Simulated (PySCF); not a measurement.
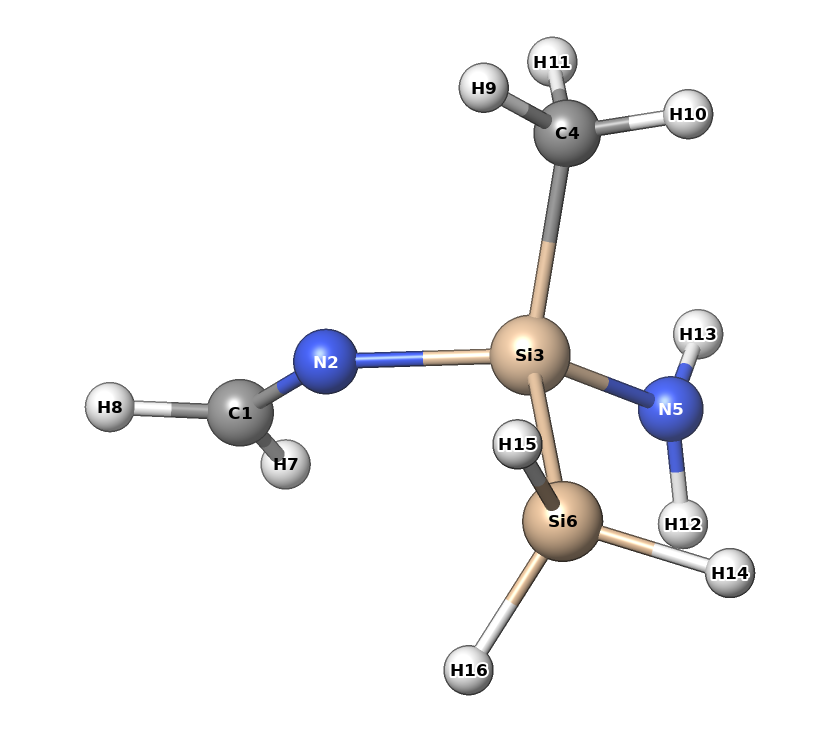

Computed geometry: GFN2-xTB optimisation. No frequency run is at hand to confirm it as a minimum. Method: B3LYP/pcJ-1 indirect spin-spin coupling, non-relativistic, gas phase (PySCF 2.14.0). Isotopes: 13C, 1H, 15N, 29Si.

Give the spin–spin coupling constants of these pairs, with the number of bonds between them: C4/Si6, N5/Si6, C1/Si6, N2/H14, N5/H9.

| pair | bonds apart | J (Hz) |
| --- | --- | --- |
| C4, Si6 | 2 | −6.3 |
| N5, Si6 | 2 | 9.9 |
| C1, Si6 | 3 | −3.1 |
| N2, H14 | 3 | −4.1 |
| N5, H9 | 3 | −4.5 |

The geometry is semi-empirical. Around Si such bond lengths and angles can be off by a tenth of an ångström or more and by several degrees, and values that hang on the shape move with them.

The B3LYP/pcJ-1 indirect spin-spin coupling run behind this (16 atoms in its input) took 2.8 min of wall time on one thread of Arm Neoverse N1, with a peak memory of 1.1 GiB. The host was shared with other jobs, which can slow a run.
